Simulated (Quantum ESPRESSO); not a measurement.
# Ti(001) seen layer by layer

A film of Ti (space group P6₃/mmc) with (001) faces, 7 atomic planes thick (a = 2.951 Å in the plane). Left: states weighed by their share in the top layers of the slab and the vacuum above. Right: by their share in a slice in the middle. Calculated in Quantum ESPRESSO with the PBEsol functional (a plane-wave cutoff of 544 eV and 18 × 18 × 1 k-points). Zero is the Fermi level.

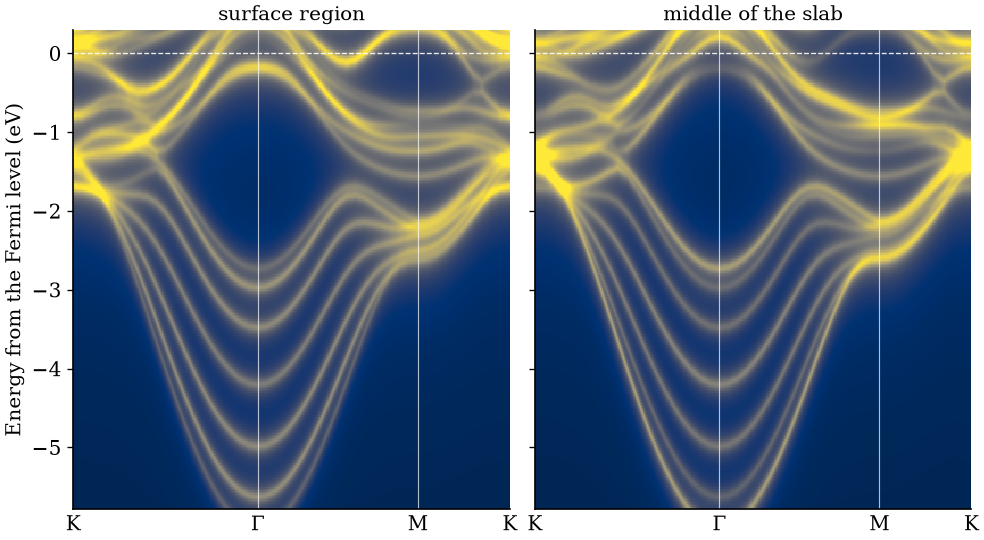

**Which states would you call surface states, and how can you tell?** Those with their weight in the outer layers and next to none in the middle, such as the level at 0.12 eV at K. With only 7 planes, though, a film level with a node in the middle can look much the same.

**Why are there so many separate lines?** The slab is 7 atomic planes thick, so each bulk band appears as a bundle of standing waves across the film.

Levels at the labelled points that keep to the outer layers:

| point | energy (eV) | weight in the two outer regions (%) | weight in the middle region (%) |
| --- | --- | --- | --- |
| K | 0.12 | 98 | 2 |
| Γ | −0.15 | 92 | 6 |
| K | −1.67 | 90 | 8 |

For comparison, half of all levels shown have more than 59 % of their weight in the outer regions and more than 37 % in the middle one. In a film of 7 planes other surface states can reach the middle too and so miss this list.

For this picture levels are drawn 140 meV wide (full width at half height), and joined by number between the computed points, so a crossing can look like a narrow gap; bright means much weight. Each panel has its own colour scale. Spin–orbit coupling is left out.

Wall times in the study that this comes from, which may hold more runs than are used here (Quantum ESPRESSO's pw.x, PBEsol, Ti, 7 atoms, cutoff 544.2 eV), all on 4 MPI ranks of Arm Neoverse V1, shared host:

| run | k-mesh | wall time |
| --- | --- | --- |
| SCF | 18×18×1 | 2.9 min |
| bands at fixed density | – | 1.8 min |

Each time is that of one step. Some steps read the files of earlier runs, which need not all be listed here.

[This study's Quantum ESPRESSO runs used version 7.5.]
